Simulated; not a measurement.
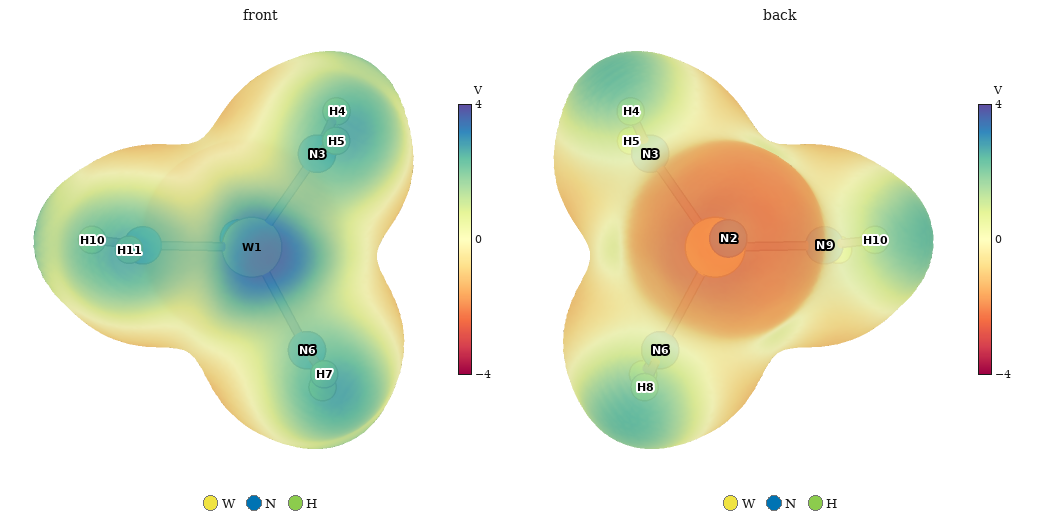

The picture shows: H₆N₄W (WN(NH2)3). The molecular electrostatic potential painted on the density surface at 0.004 e/bohr³, seen from the front and from behind; the colour scale runs from red (negative) to blue (positive).

Geometry: PBE0-D4/def2-SVP; core potentials replace the inner electrons of W.

Theory: RKS PBE0-D4/def2-TZVP.

```xyz
11

W     0.0032    0.0008    0.3081
N     0.0165    0.0083    1.9695
N     1.9020   -0.0257   -0.1746
H     2.6759   -0.0344    0.4809
H     2.2515   -0.0326   -1.1293
N    -0.9313    1.6601   -0.1537
H    -1.1159    1.9690   -1.1045
H    -1.2997    2.3328    0.5099
N    -0.9745   -1.6365   -0.1421
H    -1.3596   -2.2950    0.5264
H    -1.1681   -1.9468   -1.0907
```

Q: Which sites attract a positive test charge, and which a negative one?

A: A positive charge is drawn to the negative regions and a negative charge to the positive ones. The most negative region (about −2.2 V, or −51 kcal/mol for a unit charge) lies over N2, the most positive (about +3.4 V, or +78 kcal/mol for a unit charge) over W1. N2 is a likely acceptor of a hydrogen bond.

The PBE0-D4/def2-TZVP single point behind this (11 atoms in its input) took 2.3 s on 4 threads of Arm Neoverse V2. The command was `dft run in.yaml --threads 4 --pin off --events-out ev --progress --plain --max-ram 3916MiB`. The host was shared, so the time is rough. The program was a development build.
